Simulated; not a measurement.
## SiHCl$_{3}$O: molecular dynamics (part 1 of 3)

System: SiHCl$_{3}$O.
Method: RKS r2SCAN-D4/def2-SVP.

It belongs to a series of runs on one base structure; here: dynamics from the highest image of the converged band. Figures and captions count atoms from 1; the log counts them from 0 in places.

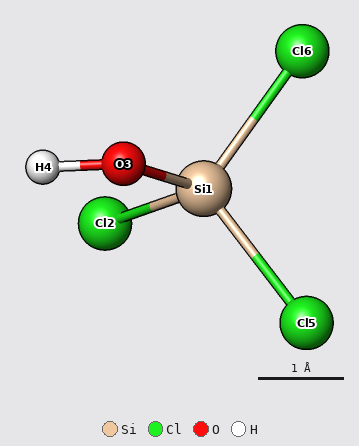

**Figure 1.** The structure as given in the input (ball-and-stick view, seen at a tilt; atoms are numbered from 1 in the order of the input). Bond lengths as drawn: Cl–Si 2.04 to 2.05 Å, H–O 0.97 Å and O–Si 1.64 Å.

Input file:
```yaml
crystal:
  periodic: [false, false, false]
  atoms:
    - { symbol: Si, position_ang: [-0.026486, 0.279253, 0.127903] }
    - { symbol: Cl, position_ang: [-1.673872, 0.391187, -1.093841] }
    - { symbol: O, position_ang: [0.711985, -1.167588, -0.071057] }
    - { symbol: H, position_ang: [0.319761, -1.78732, -0.69895] }
    - { symbol: Cl, position_ang: [1.27094, 1.783566, -0.337345] }
    - { symbol: Cl, position_ang: [-0.602228, 0.501103, 2.073291] }
basis:
  gaussian: { orbitals: def2-SVP }
hamiltonian:
  xc: r2scan
  dispersion: d4
md:
  timestep: 0.5
  n_steps: 200
  ensemble: nve
  temperature: 100.0
  initial_velocities: maxwell_boltzmann
  seed: 7535
```

Run on 2 threads of Intel Xeon (Sapphire Rapids), 16 GiB of memory available, shared host.

Command:
```bash
dft run input.yaml --threads 2 --pin off --max-ram 3072MiB --backend cpu --events-out ev --progress --plain --runs-dir out
```

What the program printed:
```
Engine: dft, x86_64-unknown-linux-gnu
Functional definition: r2SCAN
  parameter k0 = 0.174
  parameter k1 = 0.065
  parameter a1 = 4.9479
  exchange = r2scan_x(k0 = k0, k1 = k1, a1 = a1)
  correlation = r2scan_c
982 factors; their error is unknown
mean field evaluation 1: about -47490.2905 eV, gradient 5.0e1 eV
mean field evaluation 2: about -47474.2660 eV, gradient 1.0e2 eV
mean field evaluation 4: about -47494.6422 eV, gradient 3.4e0 eV
mean field evaluation 8: about -47494.6659 eV, gradient 3.8e-2 eV
mean field evaluation 16: about -47494.5962 eV, gradient 3.1e-5 eV
mean field -47494.59615409 eV, -1745.3942156692 hartree, gradient 3.1e-5 eV, S^2 0.000000; 0 other end points of the search recorded, 0 dependent functions left out
the calculation of the forces begins
reference -47494.59616050 eV, -1745.3942159047 hartree; 37, 37 occupied and 54, 54 virtual orbitals, 982 factors
md step     0: t =     0.00 fs  T =   100.0 K  F+E_penalty+E_count = -47494.65009402 eV  E_kin = 0.051704 eV  conserved = -47494.59839002 eV  (26 SCF iters)
these checks for a lower state are left out or cut short: starts, cluster_reference, orbital_swaps, neighbouring_geometries, increment
982 factors; their error is unknown
mean field -47494.59531626 eV, -1745.3941848796 hartree, gradient 9.8e-6 eV, S^2 0.000000; 0 other end points of the search recorded, 0 dependent functions left out
the calculation of the forces begins
reference -47494.59532267 eV, -1745.3941851153 hartree; 37, 37 occupied and 54, 54 virtual orbitals, 982 factors
md step     1: t =     0.50 fs  T =    98.4 K  F+E_penalty+E_count = -47494.64925420 eV  E_kin = 0.050892 eV  conserved = -47494.59836174 eV  (30 SCF iters)
[... from here on the SCF iterations and repeated set-up lines of each step are left out, up to the last step ...]
md step     2: t =     1.00 fs  T =    95.0 K  F+E_penalty+E_count = -47494.64740261 eV  E_kin = 0.049097 eV  conserved = -47494.59830585 eV  (30 SCF iters)
md step     3: t =     1.50 fs  T =    91.2 K  F+E_penalty+E_count = -47494.64540077 eV  E_kin = 0.047151 eV  conserved = -47494.59825018 eV  (30 SCF iters)
md step     4: t =     2.00 fs  T =    88.8 K  F+E_penalty+E_count = -47494.64411445 eV  E_kin = 0.045895 eV  conserved = -47494.59821969 eV  (24 SCF iters)
md step     5: t =     2.50 fs  T =    88.6 K  F+E_penalty+E_count = -47494.64401973 eV  E_kin = 0.045792 eV  conserved = -47494.59822726 eV  (23 SCF iters)
md step     6: t =     3.00 fs  T =    90.4 K  F+E_penalty+E_count = -47494.64499823 eV  E_kin = 0.046729 eV  conserved = -47494.59826965 eV  (30 SCF iters)
md step     7: t =     3.50 fs  T =    93.0 K  F+E_penalty+E_count = -47494.64638866 eV  E_kin = 0.048060 eV  conserved = -47494.59832847 eV  (30 SCF iters)
md step     8: t =     4.00 fs  T =    94.6 K  F+E_penalty+E_count = -47494.64727928 eV  E_kin = 0.048903 eV  conserved = -47494.59837609 eV  (30 SCF iters)
md step     9: t =     4.50 fs  T =    93.9 K  F+E_penalty+E_count = -47494.64694121 eV  E_kin = 0.048554 eV  conserved = -47494.59838692 eV  (30 SCF iters)
md step    10: t =     5.00 fs  T =    90.7 K  F+E_penalty+E_count = -47494.64522159 eV  E_kin = 0.046870 eV  conserved = -47494.59835141 eV  (30 SCF iters)
md step    11: t =     5.50 fs  T =    85.9 K  F+E_penalty+E_count = -47494.64268071 eV  E_kin = 0.044395 eV  conserved = -47494.59828536 eV  (30 SCF iters)
md step    12: t =     6.00 fs  T =    81.5 K  F+E_penalty+E_count = -47494.64033980 eV  E_kin = 0.042115 eV  conserved = -47494.59822509 eV  (30 SCF iters)
md step    13: t =     6.50 fs  T =    79.1 K  F+E_penalty+E_count = -47494.63912366 eV  E_kin = 0.040917 eV  conserved = -47494.59820656 eV  (23 SCF iters)
md step    14: t =     7.00 fs  T =    79.4 K  F+E_penalty+E_count = -47494.63931692 eV  E_kin = 0.041076 eV  conserved = -47494.59824101 eV  (23 SCF iters)
md step    15: t =     7.50 fs  T =    81.4 K  F+E_penalty+E_count = -47494.64039427 eV  E_kin = 0.042087 eV  conserved = -47494.59830692 eV  (30 SCF iters)
md step    16: t =     8.00 fs  T =    83.1 K  F+E_penalty+E_count = -47494.64134343 eV  E_kin = 0.042978 eV  conserved = -47494.59836539 eV  (30 SCF iters)
md step    17: t =     8.50 fs  T =    82.9 K  F+E_penalty+E_count = -47494.64125741 eV  E_kin = 0.042872 eV  conserved = -47494.59838514 eV  (30 SCF iters)
md step    18: t =     9.00 fs  T =    80.2 K  F+E_penalty+E_count = -47494.63981781 eV  E_kin = 0.041459 eV  conserved = -47494.59835911 eV  (27 SCF iters)
md step    19: t =     9.50 fs  T =    75.6 K  F+E_penalty+E_count = -47494.63741511 eV  E_kin = 0.039111 eV  conserved = -47494.59830363 eV  (30 SCF iters)
md step    20: t =    10.00 fs  T =    70.9 K  F+E_penalty+E_count = -47494.63490417 eV  E_kin = 0.036658 eV  conserved = -47494.59824662 eV  (30 SCF iters)
md step    21: t =    10.50 fs  T =    67.6 K  F+E_penalty+E_count = -47494.63317181 eV  E_kin = 0.034958 eV  conserved = -47494.59821377 eV  (23 SCF iters)
md step    22: t =    11.00 fs  T =    66.7 K  F+E_penalty+E_count = -47494.63273135 eV  E_kin = 0.034512 eV  conserved = -47494.59821895 eV  (23 SCF iters)
md step    23: t =    11.50 fs  T =    68.2 K  F+E_penalty+E_count = -47494.63350187 eV  E_kin = 0.035242 eV  conserved = -47494.59825991 eV  (30 SCF iters)
md step    24: t =    12.00 fs  T =    70.6 K  F+E_penalty+E_count = -47494.63484437 eV  E_kin = 0.036526 eV  conserved = -47494.59831885 eV  (30 SCF iters)
md step    25: t =    12.50 fs  T =    72.5 K  F+E_penalty+E_count = -47494.63584370 eV  E_kin = 0.037475 eV  conserved = -47494.59836836 eV  (30 SCF iters)
md step    26: t =    13.00 fs  T =    72.3 K  F+E_penalty+E_count = -47494.63573935 eV  E_kin = 0.037357 eV  conserved = -47494.59838229 eV  (30 SCF iters)
md step    27: t =    13.50 fs  T =    69.6 K  F+E_penalty+E_count = -47494.63432746 eV  E_kin = 0.035978 eV  conserved = -47494.59834993 eV  (30 SCF iters)
md step    28: t =    14.00 fs  T =    65.4 K  F+E_penalty+E_count = -47494.63211747 eV  E_kin = 0.033832 eV  conserved = -47494.59828555 eV  (30 SCF iters)
md step    29: t =    14.50 fs  T =    61.7 K  F+E_penalty+E_count = -47494.63010309 eV  E_kin = 0.031878 eV  conserved = -47494.59822464 eV  (30 SCF iters)
md step    30: t =    15.00 fs  T =    60.0 K  F+E_penalty+E_count = -47494.62921727 eV  E_kin = 0.031014 eV  conserved = -47494.59820369 eV  (30 SCF iters)
md step    31: t =    15.50 fs  T =    61.0 K  F+E_penalty+E_count = -47494.62977975 eV  E_kin = 0.031544 eV  conserved = -47494.59823578 eV  (30 SCF iters)
md step    32: t =    16.00 fs  T =    63.8 K  F+E_penalty+E_count = -47494.63130048 eV  E_kin = 0.032999 eV  conserved = -47494.59830124 eV  (30 SCF iters)
md step    33: t =    16.50 fs  T =    66.6 K  F+E_penalty+E_count = -47494.63277565 eV  E_kin = 0.034414 eV  conserved = -47494.59836163 eV  (30 SCF iters)
md step    34: t =    17.00 fs  T =    67.5 K  F+E_penalty+E_count = -47494.63327099 eV  E_kin = 0.034886 eV  conserved = -47494.59838480 eV  (30 SCF iters)
md step    35: t =    17.50 fs  T =    65.9 K  F+E_penalty+E_count = -47494.63241737 eV  E_kin = 0.034055 eV  conserved = -47494.59836219 eV  (30 SCF iters)
md step    36: t =    18.00 fs  T =    62.4 K  F+E_penalty+E_count = -47494.63055416 eV  E_kin = 0.032245 eV  conserved = -47494.59830877 eV  (30 SCF iters)
md step    37: t =    18.50 fs  T =    58.5 K  F+E_penalty+E_count = -47494.62850569 eV  E_kin = 0.030254 eV  conserved = -47494.59825183 eV  (27 SCF iters)
md step    38: t =    19.00 fs  T =    56.0 K  F+E_penalty+E_count = -47494.62715872 eV  E_kin = 0.028941 eV  conserved = -47494.59821727 eV  (30 SCF iters)
md step    39: t =    19.50 fs  T =    55.8 K  F+E_penalty+E_count = -47494.62705434 eV  E_kin = 0.028835 eV  conserved = -47494.59821972 eV  (30 SCF iters)
md step    40: t =    20.00 fs  T =    57.8 K  F+E_penalty+E_count = -47494.62815430 eV  E_kin = 0.029896 eV  conserved = -47494.59825815 eV  (30 SCF iters)
md step    41: t =    20.50 fs  T =    61.0 K  F+E_penalty+E_count = -47494.62985755 eV  E_kin = 0.031541 eV  conserved = -47494.59831612 eV  (30 SCF iters)
md step    42: t =    21.00 fs  T =    63.6 K  F+E_penalty+E_count = -47494.63126111 eV  E_kin = 0.032894 eV  conserved = -47494.59836715 eV  (30 SCF iters)
md step    43: t =    21.50 fs  T =    64.2 K  F+E_penalty+E_count = -47494.63157703 eV  E_kin = 0.033192 eV  conserved = -47494.59838498 eV  (30 SCF iters)
md step    44: t =    22.00 fs  T =    62.2 K  F+E_penalty+E_count = -47494.63053767 eV  E_kin = 0.032180 eV  conserved = -47494.59835720 eV  (30 SCF iters)
md step    45: t =    22.50 fs  T =    58.6 K  F+E_penalty+E_count = -47494.62857895 eV  E_kin = 0.030283 eV  conserved = -47494.59829548 eV  (30 SCF iters)
md step    46: t =    23.00 fs  T =    55.0 K  F+E_penalty+E_count = -47494.62665213 eV  E_kin = 0.028419 eV  conserved = -47494.59823322 eV  (30 SCF iters)
md step    47: t =    23.50 fs  T =    53.2 K  F+E_penalty+E_count = -47494.62570988 eV  E_kin = 0.027503 eV  conserved = -47494.59820722 eV  (30 SCF iters)
md step    48: t =    24.00 fs  T =    54.0 K  F+E_penalty+E_count = -47494.62614891 eV  E_kin = 0.027915 eV  conserved = -47494.59823343 eV  (30 SCF iters)
md step    49: t =    24.50 fs  T =    56.6 K  F+E_penalty+E_count = -47494.62756981 eV  E_kin = 0.029274 eV  conserved = -47494.59829575 eV  (30 SCF iters)
md step    50: t =    25.00 fs  T =    59.3 K  F+E_penalty+E_count = -47494.62901919 eV  E_kin = 0.030662 eV  conserved = -47494.59835735 eV  (30 SCF iters)
md step    51: t =    25.50 fs  T =    60.3 K  F+E_penalty+E_count = -47494.62954650 eV  E_kin = 0.031161 eV  conserved = -47494.59838524 eV  (30 SCF iters)
md step    52: t =    26.00 fs  T =    58.7 K  F+E_penalty+E_count = -47494.62871393 eV  E_kin = 0.030346 eV  conserved = -47494.59836784 eV  (30 SCF iters)
md step    53: t =    26.50 fs  T =    55.1 K  F+E_penalty+E_count = -47494.62678246 eV  E_kin = 0.028465 eV  conserved = -47494.59831750 eV  (30 SCF iters)
md step    54: t =    27.00 fs  T =    50.8 K  F+E_penalty+E_count = -47494.62452980 eV  E_kin = 0.026270 eV  conserved = -47494.59826014 eV  (30 SCF iters)
md step    55: t =    27.50 fs  T =    47.6 K  F+E_penalty+E_count = -47494.62285021 eV  E_kin = 0.024628 eV  conserved = -47494.59822185 eV  (27 SCF iters)
md step    56: t =    28.00 fs  T =    46.7 K  F+E_penalty+E_count = -47494.62234368 eV  E_kin = 0.024125 eV  conserved = -47494.59821878 eV  (30 SCF iters)
md step    57: t =    28.50 fs  T =    48.0 K  F+E_penalty+E_count = -47494.62305866 eV  E_kin = 0.024807 eV  conserved = -47494.59825212 eV  (30 SCF iters)
md step    58: t =    29.00 fs  T =    50.6 K  F+E_penalty+E_count = -47494.62447305 eV  E_kin = 0.026165 eV  conserved = -47494.59830777 eV  (30 SCF iters)
md step    59: t =    29.50 fs  T =    52.9 K  F+E_penalty+E_count = -47494.62571862 eV  E_kin = 0.027358 eV  conserved = -47494.59836071 eV  (30 SCF iters)
md step    60: t =    30.00 fs  T =    53.4 K  F+E_penalty+E_count = -47494.62597548 eV  E_kin = 0.027591 eV  conserved = -47494.59838433 eV  (30 SCF iters)
md step    61: t =    30.50 fs  T =    51.3 K  F+E_penalty+E_count = -47494.62488440 eV  E_kin = 0.026521 eV  conserved = -47494.59836359 eV  (30 SCF iters)
md step    62: t =    31.00 fs  T =    47.3 K  F+E_penalty+E_count = -47494.62277307 eV  E_kin = 0.024467 eV  conserved = -47494.59830585 eV  (30 SCF iters)
md step    63: t =    31.50 fs  T =    43.1 K  F+E_penalty+E_count = -47494.62053260 eV  E_kin = 0.022291 eV  conserved = -47494.59824136 eV  (30 SCF iters)
md step    64: t =    32.00 fs  T =    40.5 K  F+E_penalty+E_count = -47494.61915066 eV  E_kin = 0.020943 eV  conserved = -47494.59820747 eV  (30 SCF iters)
md step    65: t =    32.50 fs  T =    40.5 K  F+E_penalty+E_count = -47494.61914445 eV  E_kin = 0.020920 eV  conserved = -47494.59822469 eV  (30 SCF iters)
md step    66: t =    33.00 fs  T =    42.5 K  F+E_penalty+E_count = -47494.62025172 eV  E_kin = 0.021969 eV  conserved = -47494.59828238 eV  (30 SCF iters)
md step    67: t =    33.50 fs  T =    45.0 K  F+E_penalty+E_count = -47494.62159110 eV  E_kin = 0.023245 eV  conserved = -47494.59834623 eV  (30 SCF iters)
md step    68: t =    34.00 fs  T =    46.0 K  F+E_penalty+E_count = -47494.62218056 eV  E_kin = 0.023799 eV  conserved = -47494.59838123 eV  (30 SCF iters)
md step    69: t =    34.50 fs  T =    44.7 K  F+E_penalty+E_count = -47494.62147464 eV  E_kin = 0.023103 eV  conserved = -47494.59837155 eV  (30 SCF iters)
md step    70: t =    35.00 fs  T =    41.2 K  F+E_penalty+E_count = -47494.61961554 eV  E_kin = 0.021290 eV  conserved = -47494.59832562 eV  (30 SCF iters)
md step    71: t =    35.50 fs  T =    36.8 K  F+E_penalty+E_count = -47494.61731222 eV  E_kin = 0.019045 eV  conserved = -47494.59826761 eV  (30 SCF iters)
md step    72: t =    36.00 fs  T =    33.4 K  F+E_penalty+E_count = -47494.61546848 eV  E_kin = 0.017244 eV  conserved = -47494.59822425 eV  (30 SCF iters)
md step    73: t =    36.50 fs  T =    32.0 K  F+E_penalty+E_count = -47494.61476344 eV  E_kin = 0.016549 eV  conserved = -47494.59821396 eV  (27 SCF iters)
md step    74: t =    37.00 fs  T =    33.1 K  F+E_penalty+E_count = -47494.61535865 eV  E_kin = 0.017118 eV  conserved = -47494.59824091 eV  (30 SCF iters)
md step    75: t =    37.50 fs  T =    35.9 K  F+E_penalty+E_count = -47494.61683154 eV  E_kin = 0.018538 eV  conserved = -47494.59829379 eV  (30 SCF iters)
md step    76: t =    38.00 fs  T =    38.7 K  F+E_penalty+E_count = -47494.61835580 eV  E_kin = 0.020007 eV  conserved = -47494.59834920 eV  (30 SCF iters)
md step    77: t =    38.50 fs  T =    40.0 K  F+E_penalty+E_count = -47494.61907159 eV  E_kin = 0.020692 eV  conserved = -47494.59837993 eV  (30 SCF iters)
md step    78: t =    39.00 fs  T =    39.0 K  F+E_penalty+E_count = -47494.61850883 eV  E_kin = 0.020141 eV  conserved = -47494.59836765 eV  (30 SCF iters)
md step    79: t =    39.50 fs  T =    35.9 K  F+E_penalty+E_count = -47494.61686460 eV  E_kin = 0.018550 eV  conserved = -47494.59831502 eV  (30 SCF iters)
md step    80: t =    40.00 fs  T =    32.3 K  F+E_penalty+E_count = -47494.61495219 eV  E_kin = 0.016703 eV  conserved = -47494.59824878 eV  (30 SCF iters)
md step    81: t =    40.50 fs  T =    30.1 K  F+E_penalty+E_count = -47494.61378611 eV  E_kin = 0.015579 eV  conserved = -47494.59820692 eV  (30 SCF iters)
md step    82: t =    41.00 fs  T =    30.5 K  F+E_penalty+E_count = -47494.61400475 eV  E_kin = 0.015790 eV  conserved = -47494.59821481 eV  (30 SCF iters)
md step    83: t =    41.50 fs  T =    33.3 K  F+E_penalty+E_count = -47494.61548776 eV  E_kin = 0.017220 eV  conserved = -47494.59826767 eV  (30 SCF iters)
md step    84: t =    42.00 fs  T =    36.9 K  F+E_penalty+E_count = -47494.61742844 eV  E_kin = 0.019095 eV  conserved = -47494.59833385 eV  (30 SCF iters)
md step    85: t =    42.50 fs  T =    39.5 K  F+E_penalty+E_count = -47494.61881185 eV  E_kin = 0.020436 eV  conserved = -47494.59837630 eV  (30 SCF iters)
md step    86: t =    43.00 fs  T =    39.9 K  F+E_penalty+E_count = -47494.61898032 eV  E_kin = 0.020606 eV  conserved = -47494.59837469 eV  (30 SCF iters)
md step    87: t =    43.50 fs  T =    37.9 K  F+E_penalty+E_count = -47494.61795251 eV  E_kin = 0.019619 eV  conserved = -47494.59833350 eV  (30 SCF iters)
md step    88: t =    44.00 fs  T =    35.0 K  F+E_penalty+E_count = -47494.61636364 eV  E_kin = 0.018088 eV  conserved = -47494.59827535 eV  (30 SCF iters)
md step    89: t =    44.50 fs  T =    32.7 K  F+E_penalty+E_count = -47494.61511918 eV  E_kin = 0.016891 eV  conserved = -47494.59822781 eV  (30 SCF iters)
md step    90: t =    45.00 fs  T =    32.4 K  F+E_penalty+E_count = -47494.61496325 eV  E_kin = 0.016752 eV  conserved = -47494.59821162 eV  (30 SCF iters)
```

Run time: the r2SCAN-D4/def2-SVP dynamics run behind this (6 atoms in its input) needed 6.4 min of wall time on 2 threads of Intel Xeon Platinum 8488C (Sapphire Rapids). The machine was shared, so the time is rough. The program was a development build.
